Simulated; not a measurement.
# Single-point calculation of GaSb

The run: single-point calculation of GaSb (slab, 4 atoms in the cell). Method and program: DFT, PBE, dispersion d3bj, plane waves, PAW, PAW set soft_1, no spin polarisation.

Figures and captions count atoms from 1; the log counts them from 0 in places.

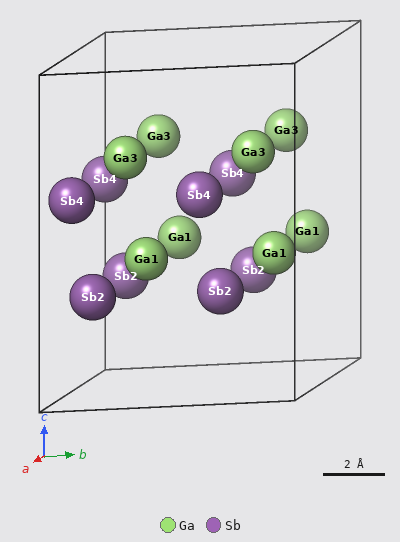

**Figure 1.** The input geometry (spheres-only view of the 2 × 2 repeat of the cell, with the vacuum cut short, seen slightly off an axis; atoms are numbered from 1 in the order of the input). An atom can appear more than once, as a periodic image.

## Results in brief

```tsv
quantity	value
outcome	converged
electrons treated	56
free energy	−20535.3564 eV
Fermi energy	0.149 eV
gap on the k-point mesh	none (metallic)
largest force (length of the vector)	0.400 eV/Å
hardware	1 thread of Arm Neoverse V2, 24 GiB of memory available, shared host
wall time	20 s
peak memory	0.52 GiB
```

## Remarks

Settings chosen away from the usual ones: accuracy set to high; basis.ecutwfc removed.

## Input file
```yaml
crystal:
  lattice:
    - [4.3491655765, 0.0, 0.0]
    - [-2.1745827882, 3.7664878745, 0.0]
    - [0.0, 0.0, 18.910290391]
  atoms:
    - { symbol: Ga, position: [0.3333333333, 0.6666666667, 0.2893169335] }
    - { symbol: Sb, position: [0.6666666667, 0.3333333333, 0.2379656741] }
    - { symbol: Ga, position: [0.1111111111, 1.4444444444, 0.461386163] }
    - { symbol: Sb, position: [0.4444444444, 1.1111111111, 0.4017395645] }
kpoints:
  mp_grid: { grid: [6, 6, 1] }
hamiltonian:
  xc: pbe
  pseudopotentials: { kind: paw, paw: { folder: soft_1 } }
  dispersion: d3bj
scf:
  occupations: { method: gaussian, width: 0.05 }
output:
  forces: true
  eigenvalues: true
efield:
  axis: 3
  dipole_correction: true
  ramp_width: 0.04
accuracy: high
```

Launch command:
```bash
dft run input.yaml --threads 1 --pin off --max-ram 3072MiB --backend cpu --events-out ev --progress --plain --runs-dir out
```

## Log
```
Engine: dft, aarch64-unknown-linux-gnu
Pseudopotentials: kind: paw
Pseudopotential: Ga, paw, valence charge 13, recommended cutoff 420 eV (normal), [file]
Pseudopotential: Sb, paw, valence charge 15, recommended cutoff 420 eV (normal), [file]
Functional definition: PBE
  parameter kappa = 0.804
  parameter beta = 0.06672455060314922
  exchange = pbe_x(kappa = kappa, mu = beta*pi^2/3)
  correlation = pbe_c(beta = beta)
Crystal: 4 atoms, lattice volume = 309.771 Å³
Basis set: ecut = 420 eV, 6069 PW (Γ), exchange–correlation on 72×72×288 points (8 copies of the dense FFT grid, shifted against one another)
Bands: 34, of which v1, the nominal top of the filled ones, is band 28 counted from 1 (27 counted from 0)
Symmetry: 1 space group operations
Space group: P1 (ITA 1), of the structure as read, at distance tolerance 6.8e-5 Å
k-points: 20 of 36 (time reversal used)
Non-local potential: Ga, projectors of the file, l = 0: 2, l = 1: 2, l = 2: 3, l = 3: 1
Non-local potential: Sb, projectors of the file, l = 0: 2, l = 1: 2, l = 2: 2, l = 3: 1
PAW form: soft (Blöchl's): semilocal exchange-correlation on the pseudo side does not see the compensation charge
PAW one-centre angular grid: Ga, 590 points (default); XC on 64 Gauss nodes
PAW one-centre angular grid: Sb, 590 points (default); XC on 64 Gauss nodes
Initial density: superposition of atomic densities (neutral atoms: chi_scale 0, normalization atom)
Initial wavefunctions: pseudopotential atomic-orbital guess
Functional: x = pbe(κ = 0.804, μ = 0.2195149727645171), c = pbe(β = 0.06672455060314922)
iter 1 solved again at ethr=1.30e-3 eV; its pass at ethr=3.10e-3 eV (dr2=7.27e-1 eV) is discarded
SCF iter   1: F=—  HF=-20535.456591 eV  |F-HF|=—  |Δ(HF+E_count)|=         —  Δρ=1.33e-2  dr2=7.42e-1  ethr=1.30e-3  p=-0.000 e·Å  D=-3.95e-6 V/Å  ΔV_dip=0.00 eV  dr2_dipole=1.32e-2  V_vac-E_F(+/−)=5.34/5.34 eV  ⟨swp⟩=1.0  Hψ=3909  notcnv=0
efield: sawtooth ramp at fractional position 0.8297 (placed from the atoms, in the widest stretch of the axis that holds none; the zero of the levels goes with the place), width 0.0400; the density the first Hamiltonian is built on has a dipole p = -0.000 e·Å; the dipole correction subtracts the counter field D = -3.95e-6 V/Å, which shifts the + side's vacuum level by +0.00 eV against the − side's; the planar-averaged density in the ramp window peaks in size at 5.4e-6 e/Å³
preconditioner: auto → Resta (q_TF=auto, 2.052 Å⁻¹)  ε∞=2.0  [insulator: Δε(μ)=0.189 eV  Ē_g=12.962 eV  σ=0.050 eV  W_gap=0.99  n_scr=54 (ndim 8)  ℏωp=12.7 eV  f_vac=0.584  D(μ)=0.05/eV (n_scr^D=0)  ε∞_Penn≈2.0  vacuum switching on, ρ_ref=1.2e-2 e/Å³]
SCF iter   2: F=—  HF=-20535.393871 eV  |F-HF|=—  |Δ(HF+E_count)|=   6.27e-2  Δρ=8.44e-3  dr2=5.39e-1  ethr=1.30e-3  p=0.060 e·Å  D=3.49e-2 V/Å  ΔV_dip=-0.66 eV  dr2_dipole=1.84e-1  V_vac-E_F(+/−)=4.29/4.95 eV  ⟨swp⟩=3.9  Hψ=1150  notcnv=0  defer=4
preconditioner: auto → LDOS  [metal: Δε(μ)=0.026 eV  Ē_g=13.134 eV  σ=0.050 eV  W_gap=0.28  n_scr=54 (ndim 8)  ℏωp=12.7 eV  f_vac=0.589  D(μ)=1.50/eV (n_scr^D=4)  β→1.0]
SCF iter   3: F=—  HF=-20535.359231 eV  |F-HF|=—  |Δ(HF+E_count)|=   3.46e-2  Δρ=2.65e-3  dr2=5.35e-2  ethr=9.62e-4  p=-0.003 e·Å  D=-1.75e-3 V/Å  ΔV_dip=0.03 eV  dr2_dipole=1.09e-2  V_vac-E_F(+/−)=4.50/4.47 eV  ⟨swp⟩=3.0  Hψ=939  notcnv=0  defer=26
SCF iter   4: F=—  HF=-20535.358306 eV  |F-HF|=—  |Δ(HF+E_count)|=   9.26e-4  Δρ=1.10e-3  dr2=4.72e-3  ethr=9.56e-5  p=0.008 e·Å  D=4.80e-3 V/Å  ΔV_dip=-0.09 eV  dr2_dipole=7.53e-6  V_vac-E_F(+/−)=4.33/4.42 eV  ⟨swp⟩=2.5  Hψ=1336  notcnv=0  defer=29
SCF iter   5: F=—  HF=-20535.356336 eV  |F-HF|=—  |Δ(HF+E_count)|=   1.97e-3  Δρ=3.63e-4  dr2=3.93e-4  ethr=8.43e-6  p=0.010 e·Å  D=5.72e-3 V/Å  ΔV_dip=-0.11 eV  dr2_dipole=1.97e-5  V_vac-E_F(+/−)=4.30/4.40 eV  ⟨swp⟩=2.0  Hψ=1220  notcnv=0  defer=29
SCF iter   6: F=—  HF=-20535.356295 eV  |F-HF|=—  |Δ(HF+E_count)|=   4.09e-5  Δρ=9.18e-5  dr2=2.83e-5  ethr=7.02e-7  p=0.010 e·Å  D=5.64e-3 V/Å  ΔV_dip=-0.11 eV  dr2_dipole=9.32e-10  V_vac-E_F(+/−)=4.28/4.39 eV  ⟨swp⟩=2.0  Hψ=1211  notcnv=0  defer=29
SCF iter   7: F=—  HF=-20535.356370 eV  |F-HF|=—  |Δ(HF+E_count)|=   7.47e-5  Δρ=2.96e-5  dr2=3.49e-6  ethr=5.05e-8  p=0.010 e·Å  D=5.63e-3 V/Å  ΔV_dip=-0.11 eV  dr2_dipole=1.53e-9  V_vac-E_F(+/−)=4.28/4.39 eV  ⟨swp⟩=2.0  Hψ=1238  notcnv=0  defer=29
SCF iter   8: F=—  HF=-20535.356373 eV  |F-HF|=—  |Δ(HF+E_count)|=   3.05e-6  Δρ=9.34e-6  dr2=3.27e-7  ethr=6.23e-9  p=0.010 e·Å  D=5.65e-3 V/Å  ΔV_dip=-0.11 eV  dr2_dipole=1.44e-9  V_vac-E_F(+/−)=4.28/4.39 eV  ⟨swp⟩=3.0  Hψ=1139  notcnv=0  defer=29
SCF iter   9: F=-20535.356374 eV  HF=-20535.356373 eV  |F-HF|=8.53e-9  |Δ(HF+E_count)|=   4.28e-7  Δρ=2.29e-6  dr2=1.82e-8  ethr=1.79e-10  p=0.010 e·Å  D=5.66e-3 V/Å  ΔV_dip=-0.11 eV  dr2_dipole=2.19e-10  V_vac-E_F(+/−)=4.28/4.39 eV  ⟨swp⟩=12.7  Hψ=3311  notcnv=0
SCF 1 converged in 9 iterations: F = -20535.356374 eV  dr2 = 1.82e-8
  greatest PAW one-centre occupation: 0.996 electrons in one spin orbital (limit 2), on the Sb atom at site 3 (counted from 0), in its partial waves of l = 2
SCF converged after 9 iterations
Free energy (F): -20535.356374 eV
Harris-Foulkes:  -20535.356373 eV  (|F-HF|=8.53e-9)
Internal energy: -20535.354509 eV  (E = F + TS)
E sigma→0 (E₀):  -20535.355441 eV
Entropy (-TS):   -0.001864 eV (-0.466 meV/atom)
Fermi energy:    0.149385 eV
Dipole field:    D = 0.005642 V/Å  (p = 0.009659 e·Å, saw-weighted, corrected)
Work function:   Φ+ = 4.2807 eV   Φ− = 4.3874 eV
Levels:          The Fermi level and band energies are counted from a zero that moves with the ramp; work functions are not
--- Per-component energies (eV) ---
  E_band       = -936.781711
  E_kinetic    = 546.225281
  E_local      = -31947.553017  (includes V_loc(G=0)·N_el)
  E_nonlocal   = 587.366854
  E_hartree    = 15839.958954
  E_xc         = -322.690610
  E_vxc        = -290.816507  (∫ρ·V_xc dr)
  E_paw        = -13061.452841  (= ΣΔE_a)
  E_vpaw       = -1511.942539  (= ΣTr[D̂ρ^β])
  E_aug_tail   = -0.000125  (compensation charges beyond the density's cutoff)
  E_efield     = 0.000027  (sawtooth field / dipole correction)
  E_vefield    = 0.024289  (∫n·V_field dr)
  E_ewald      = 7823.729201
  E_disp       = -0.938234  (pairwise vdW)
  E_smearing   = -0.001864  (= −TS)
  E_closure    = 0.000000  (closes the sum)
  Σ components = -20535.356374   (vs F -20535.356374, Δ=0.00e0)
--- Forces (eV/Å), atoms counted from 1 ---
  atom   1  Ga    -0.09727840    -0.38844481     0.00047992
  atom   2  Sb    -0.00614988     0.37062581    -0.00030499
  atom   3  Ga     0.00743787     0.15073404     0.00002491
  atom   4  Sb     0.09598631    -0.13292307    -0.00020314
  max |Σ_I F_I| component: 8.03e-6 eV/Å
--- Band table (eV; the first three rows and the last of 20) ---
  k-point 0: bands = ["-28.7881", "-28.7755", "-28.7366", "-28.6661", "-28.6615", "-28.5877", "-28.5792", "-28.5540", "-28.5295", "-28.5178", "-14.7795", "-14.7670", "-14.7515", "-14.7356", "-14.7201", "-14.5312", "-14.5157", "-14.4957", "-14.4817", "-14.4557", "-11.0996", "-9.5860", "-4.8018", "-2.1272", "-1.0137", "-0.5145", "-0.3106", "0.1510", "0.9276", "1.1899", "2.1258", "2.9877", "3.5093", "3.9742"]
  k-point 1: bands = ["-28.7876", "-28.7758", "-28.7366", "-28.6651", "-28.6615", "-28.5880", "-28.5788", "-28.5534", "-28.5290", "-28.5178", "-14.7847", "-14.7643", "-14.7503", "-14.7368", "-14.7196", "-14.5382", "-14.5129", "-14.4953", "-14.4787", "-14.4564", "-10.8470", "-9.3615", "-4.8377", "-3.4448", "-1.8868", "-1.0307", "-0.6419", "-0.2504", "1.3369", "1.7006", "2.5703", "3.3452", "3.6506", "4.3185"]
  k-point 2: bands = ["-28.7866", "-28.7764", "-28.7367", "-28.6634", "-28.6613", "-28.5886", "-28.5781", "-28.5522", "-28.5280", "-28.5177", "-14.7953", "-14.7596", "-14.7501", "-14.7374", "-14.7172", "-14.5498", "-14.5107", "-14.4932", "-14.4731", "-14.4576", "-10.1516", "-8.8131", "-5.9928", "-4.3931", "-3.0289", "-1.7475", "-0.8854", "-0.2442", "0.2134", "1.4732", "2.5431", "3.6806", "4.6367", "4.8282"]
  k-point 19: bands = ["-28.7861", "-28.7764", "-28.7374", "-28.6649", "-28.6585", "-28.5872", "-28.5781", "-28.5536", "-28.5275", "-28.5170", "-14.7971", "-14.7610", "-14.7527", "-14.7334", "-14.7161", "-14.5442", "-14.5133", "-14.4959", "-14.4804", "-14.4523", "-9.7622", "-8.2921", "-6.5602", "-5.3605", "-2.9651", "-1.7398", "-1.5518", "-0.6695", "0.7746", "1.2783", "2.2589", "2.7325", "4.6938", "5.0544"]
```

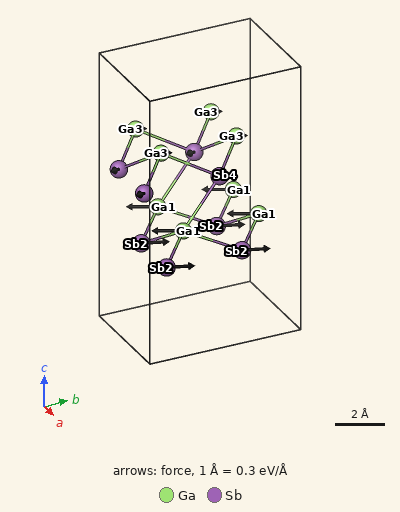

**Figure 2.** Forces on the atoms as black arrows (ball-and-stick view of the 2 × 2 repeat of the cell, with the vacuum cut short, seen slightly off an axis; atoms are numbered from 1 in the order of the input). The largest act on Ga1 (0.40 eV/Å); Sb2 (0.37 eV/Å); Sb4 (0.16 eV/Å); Ga3 (0.15 eV/Å). The geometry is not a stationary point of this energy.

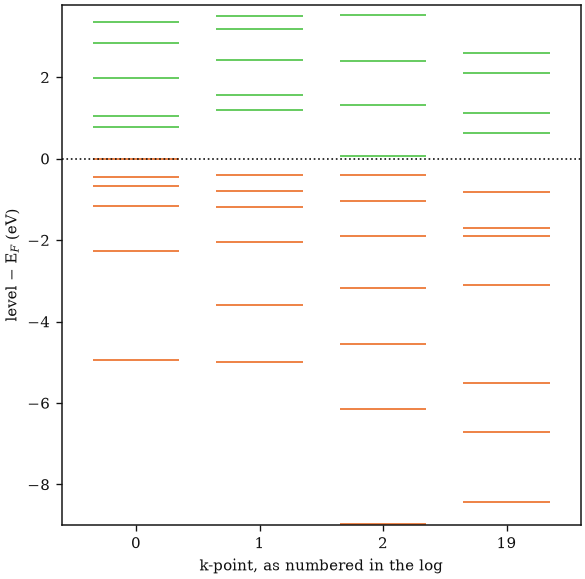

**Figure 3.** Kohn–Sham levels near the Fermi level (dotted) at the few k-points that the log prints; levels within 0.02 eV of each other stand side by side. The system is metallic on the full mesh.
